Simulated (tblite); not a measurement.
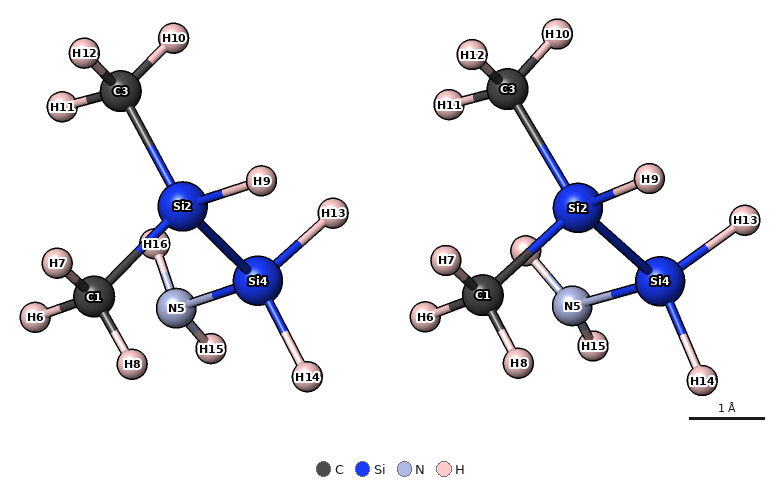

Two geometries of C2H11NSi2, drawn at one scale. One is the start of a relaxation, the other its converged end. A ball-and-stick model, seen from a free direction.

Theory: GFN2-xTB geometry optimisation, gas phase (tblite 0.8.0). 

**Which geometry has the lower energy?**

The right one is the relaxed one. The largest move after the best rigid fit is that of H13, 0.32 Å. By element the largest moves are H 0.32 Å, Si 0.16 Å, N 0.09 Å, C 0.05 Å. Among the contacts that change: Si2–C3 1.840 → 1.910 Å, C1–Si2 1.847 → 1.906 Å, Si4–N5 1.687 → 1.729 Å, Si4–H14 1.490 → 1.468 Å. Bond angles that change, for instance: Si4–N5–H16 109.2° → 119.0°, Si4–N5–H15 109.7° → 118.7°, N5–Si4–H13 105.8° → 113.1°. After 52 geometry steps the energy has fallen by 0.324 eV. The run took 0.26 s on 1 thread of Arm Neoverse V2 (shared host).
